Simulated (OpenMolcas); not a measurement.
Ce³⁺ complex: multiconfigurational calculation

Ce³⁺ with 6 ligands (F; octahedron, 2.32 Å), embedded in Cs2NaYF6 by model potentials and point charges, whose field is part of the energies. Computed at this level: state-averaged CASSCF, active space 1 electron in the shell 4f, basis ANO-RCC-VDZP on the metal and ANO-RCC-VDZP on the ligands, DKH2 scalar Hamiltonian, spin-orbit coupling by RASSI with atomic mean-field integrals (OpenMolcas).

**Input**
```
&GATEWAY
Basis set
Ce.ANO-RCC-VDZP.
Ce1 0.0 0.0 0.0 Angstrom
End of basis
Basis set
F.ANO-RCC-VDZP.
L1 2.320000 0.000000 0.000000 Angstrom
L2 0.000000 2.320000 0.000000 Angstrom
L3 0.000000 0.000000 2.320000 Angstrom
End of basis
Basis set
Na.EMB-AIMP.Ruiperez.7s4p.1s1p.ECP.Cs2NaYF6.
PseudoCharge
* 3 symmetry-unique lattice sites within 7.6 angstrom
End of basis
Basis set
Cs.EMB-AIMP.Ruiperez.0s.0s.ECP.Cs2NaYF6.
PseudoCharge
* 16 symmetry-unique lattice sites within 7.6 angstrom
End of basis
Basis set
F.EMB-AIMP.Ruiperez.0s.0s.ECP.Cs2NaYF6.
PseudoCharge
* 27 symmetry-unique lattice sites within 7.6 angstrom
End of basis
Basis set
Y.EMB-AIMP.Ruiperez.0s.0s.ECP.Cs2NaYF6.
PseudoCharge
* 6 symmetry-unique lattice sites within 7.6 angstrom
End of basis
Symmetry
XYZ
AngMom=0.0 0.0 0.0
AMFI
RICD
XField
1537 Angstrom 0
* Evjen-weighted lattice charges
&SEWARD
&RASSCF
FileOrb=start.orb
Symmetry=2
Spin=2
nActEl=1 0 0
Inactive=30 27
Ras2=0 7
CIRoot=7 7 1
SDav=7
CIMx=300
Iter=150 100
PrWF=0.3
OrbListing=Nothing
MaxOrb=1
LevShft=1.0
>>> COPY $Project.JobIph JOB001
&RASSI
NrOfJobIphs=1 7
1 2 3 4 5 6 7
IphNames
JOB001
EJob
SpinOrbit
DIPRint=1.0
SOCoupling=1000.0
Subsets=2
Property=9
'ANGMOM' 1 'ANGMOM' 2 'ANGMOM' 3 'MLTPL  1' 1 'MLTPL  1' 2 'MLTPL  1' 3
'AMFI' 1 'AMFI' 2 'AMFI' 3
SOProperty=3
'ANGMOM' 1 'ANGMOM' 2 'ANGMOM' 3
```

The file start.orb holds starting orbitals from an earlier step. A driver script formed the levels outside the program, from RASSI's spin-orbit matrix and the active-space energies, averaged over the components of each term or state.

Hardware: 1 thread of Arm Neoverse N1, 24 GiB of memory available, shared host.

Launched with:
```bash
OMP_NUM_THREADS=1 MOLCAS_MEM=2457 MOLCAS_PROJECT=a pymolcas a.inp > a.log  # once for each step of the input, in one work folder
```

**The program's output (extracts)**
```
--- SEWARD ---
Basis set label: CE.ANO-RCC...7S6P4D2F1G.

      Electronic valence basis set:
      ------------------
      Associated Effective Charge  58.000000 au
      Associated Actual Charge     58.000000 au
      Nuclear Model: Point charge

      Shell  nPrim  nBasis  Cartesian Spherical Contaminant
         s      25       7        X
         p      22       6        X
         d      15       4                 X
         f      11       2                 X
         g       4       1                 X
                  Relativistic Douglas-Kroll-Hess integrals:
                    - DKH order of Hamiltonian: 2
                    - DKH order of Properties : 0
                  Atomic mean-field integrals
--- RASSCF ---
Wave function specifications:
      -----------------------------

      Number of closed shell electrons         114
      Number of electrons in active shells       1
      Max number of holes in RAS1 space          0
      Max nr of electrons in RAS3 space          0
      Number of inactive orbitals               57
      Number of active orbitals                  7
      Number of secondary orbitals             112
      Spin quantum number                      0.5
      State symmetry                             2
Orbital specifications:
      -----------------------

      Symmetry species                           1   2
                                                ag  au
      Frozen orbitals                            0   0
      Inactive orbitals                         30  27
      Active orbitals                            0   7
      RAS1 orbitals                              0   0
      RAS2 orbitals                              0   7
      RAS3 orbitals                              0   0
      Secondary orbitals                        60  52
      Deleted orbitals                           0   0
      Number of basis functions                 90  86
      Number of CSFs                             7
      Number of root(s) required                 7
      Iter CI   SX   CI       RASSCF       Energy    max ROT     max BLB   max BLB  Level Ln srch  Step   QN
          iter iter root      energy       change     param      element    value   shift minimum  type update
 Nr of preliminary CI iterations:   1
      Total energies have been shifted. Add                -9000.00 au
        1   1    9    0  -451.17893770    0.00E+00   6.63E-02   25  67 2 -3.20E-01*  0.58   0.00    SX    NO
        2   1    9    0  -451.91345748   -7.35E-01*  3.72E-02   30  33 1  1.23E-01*  0.71   0.00    SX    NO
        3   1    9    0  -451.96864127   -5.52E-02* -1.84E-02   30  33 1  6.20E-02*  0.75   0.00    SX    NO
        4   1    8    0  -451.98076596   -1.21E-02*  1.02E-02   30  33 1  3.46E-02*  0.77   0.00    SX    NO
        5   1    8    0  -451.98413940   -3.37E-03* -1.13E-02   30  33 1  1.91E-02*  0.77   2.17    LS   YES
        6   1    8    0  -451.98553317   -1.39E-03* -1.13E-03   11  43 2 -3.98E-03*  0.78   1.06    QN   YES
        7   1    7    0  -451.98562585   -9.27E-05* -6.04E-04   10  42 2 -1.60E-03*  0.78   1.54    LS   YES
        8   1    7    0  -451.98563871   -1.29E-05*  4.32E-04   14  48 2 -1.01E-03*  0.78   1.01    QN   YES
        9   1    6    0  -451.98564634   -7.63E-06* -2.20E-04   12  31 2  5.42E-04*  0.78   1.27    QN   YES
       10   1    6    0  -451.98564777   -1.43E-06* -1.42E-04   12  31 2  2.41E-04*  0.78   1.40    QN   YES
       11   1    6    0  -451.98564811   -3.40E-07* -3.56E-05   12  44 2  5.84E-05   0.78   1.23    QN   YES
       12   1    5    0  -451.98564815   -4.08E-08*  1.90E-05   20  34 1  1.68E-05   0.78   1.21    QN   YES
       13   1    4    0  -451.98564815   -5.39E-09   4.07E-06   20  34 1  6.86E-06   0.78   1.11    QN   YES
      Convergence after 13 iterations
       14   1    4    0  -451.98564816   -1.56E-09   4.07E-06   20  34 1  2.93E-06   0.78   1.11    QN   YES
      Natural orbitals and occupation numbers for root  1
      sym 2:   0.000000   1.000000  -0.000000  -0.000000   0.000000  -0.000000   0.000000
      Natural orbitals and occupation numbers for root  2
      sym 2:   0.000000  -0.000000   0.000000  -0.000000  -0.000000   1.000000   0.000000
      Natural orbitals and occupation numbers for root  3
      sym 2:   0.000000   1.000000  -0.000000   0.000000   0.000000   0.000000   0.000000
::    RASSCF root number  1 Total energy:  -9451.99094952
::    RASSCF root number  2 Total energy:  -9451.98779085
::    RASSCF root number  3 Total energy:  -9451.98779085
::    RASSCF root number  4 Total energy:  -9451.98779085
::    RASSCF root number  5 Total energy:  -9451.98173834
::    RASSCF root number  6 Total energy:  -9451.98173834
::    RASSCF root number  7 Total energy:  -9451.98173834
--- RASSI ---
SPIN-FREE ENERGIES:
  (Shifted by EMIN (a.u.) =      -9451.9909495190)

 SF State       Relative EMIN(au)   Rel lowest level(eV)    D:o, cm**(-1)

     1             0.0000000000        0.0000000000              0.0000
     2             0.0031586728        0.0859518664            693.2486
     3             0.0031586728        0.0859518664            693.2486
     4             0.0031586728        0.0859518664            693.2486
     5             0.0092111757        0.2506488593           2021.6194
     6             0.0092111757        0.2506488593           2021.6194
     7             0.0092111757        0.2506488593           2021.6194
     Dipole printing threshold changed to   1.00000000E+00
Eigenvalues of complex Hamiltonian:
   -----------------------------------
  (Shifted by EMIN (a.u.) =      -9451.9909495190)

 SO State       Relative EMIN(au)   Rel lowest level(eV)    D:o, cm**(-1)

     1            -0.0045637035        0.0000000000              0.0000
     2            -0.0045637035        0.0000000000              0.0000
     3             0.0000363414        0.1251735983           1009.5932
     4             0.0000363414        0.1251735983           1009.5932
     5             0.0000363414        0.1251735978           1009.5932
     6             0.0000363414        0.1251735978           1009.5932
     7             0.0061874280        0.2925531908           2359.6006
     8             0.0061874280        0.2925531908           2359.6006
     9             0.0108344269        0.4190044733           3379.4990
    10             0.0108344269        0.4190044733           3379.4990
    11             0.0108344269        0.4190044739           3379.4990
    12             0.0108344269        0.4190044739           3379.4990
    13             0.0137442845        0.4981857315           4018.1389
    14             0.0137442845        0.4981857315           4018.1389
Weights of the five most important spin-orbit-free states for each spin-orbit state.

 SO State  Total energy (au)           Spin-free states, spin, and weights
 -------------------------------------------------------------------------------------------------------
    1        -0.004564       1 0.5  0.5755    4 0.5  0.1415    3 0.5  0.1415    2 0.5  0.1415    6 0.5  0.0000
    2        -0.004564       1 0.5  0.5755    4 0.5  0.1415    3 0.5  0.1415    2 0.5  0.1415    6 0.5  0.0000
    3         0.000036       4 0.5  0.3555    7 0.5  0.2137    3 0.5  0.2113    6 0.5  0.1346    2 0.5  0.0730
    4         0.000036       4 0.5  0.3612    7 0.5  0.2135    3 0.5  0.2047    6 0.5  0.1358    2 0.5  0.0738
    5         0.000036       2 0.5  0.3524    5 0.5  0.2281    3 0.5  0.2164    6 0.5  0.1059    4 0.5  0.0709
    6         0.000036       2 0.5  0.3538    5 0.5  0.2295    3 0.5  0.2207    6 0.5  0.1040    4 0.5  0.0653
    7         0.006187       1 0.5  0.4245    2 0.5  0.1918    3 0.5  0.1918    4 0.5  0.1918    5 0.5  0.0000
    8         0.006187       1 0.5  0.4245    2 0.5  0.1918    3 0.5  0.1918    4 0.5  0.1918    5 0.5  0.0000
    9         0.010834       7 0.5  0.3532    6 0.5  0.2769    4 0.5  0.2033    3 0.5  0.1070    2 0.5  0.0499
   10         0.010834       7 0.5  0.3532    6 0.5  0.2769    4 0.5  0.2033    3 0.5  0.1070    2 0.5  0.0499
   11         0.010834       5 0.5  0.4169    2 0.5  0.1902    6 0.5  0.1496    3 0.5  0.1332    7 0.5  0.0733
   12         0.010834       5 0.5  0.4169    2 0.5  0.1902    6 0.5  0.1496    3 0.5  0.1332    7 0.5  0.0733
```

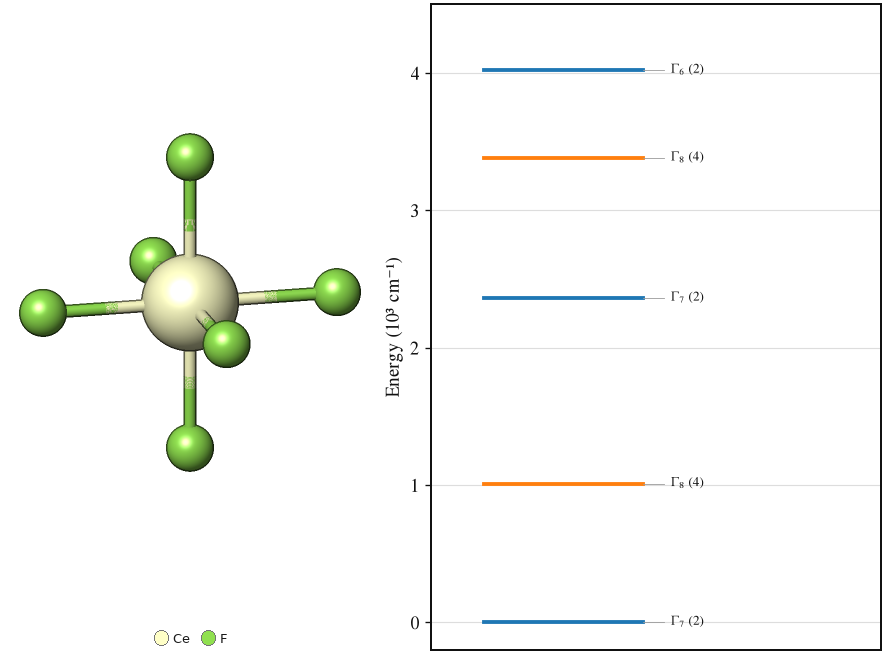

Figure 1. Ce³⁺ (4f) as a dopant in Cs₂NaYF₆, a cluster with its 6 nearest F⁻ at 2.320 Å (octahedron) embedded in model potentials and point charges; the geometry was set, not optimised, and its levels. Labels give the representation in O, Td, D4 or D3 as the site allows (double group for half-integer spin) where it could be assigned and, in brackets, the degeneracy; spin-free states, where drawn, share the zero of the spin-orbit levels. The ground level is Γ₇, a Kramers doublet, 100 % from states of spin multiplicity 2, effective J = 2.54, with |mJ| = 3/2 the largest share (82 %). Its principal g values are 1.13, 1.13 and 1.13, isotropic. The next level lies at 1,010 cm⁻¹ (Γ₈). The lowest J multiplet spreads over 1,010 cm⁻¹. The active orbitals hold 99 to 100 % metal character (Löwdin), and the Mulliken charge of the metal is +2.37.

**Key numbers**

| quantity | value |
| --- | --- |
| outcome | converged |
| energy of the lowest spin-free term | −9451.99095 hartree |
| energy of the lowest spin-orbit level | −9451.99551 hartree |
| largest spread among components of a term | 0.0 cm⁻¹ |
| wall time | 28 s |
| peak memory | 0.6 GiB |

**Remarks**

Limits: the geometry is set by hand, with no relaxation.
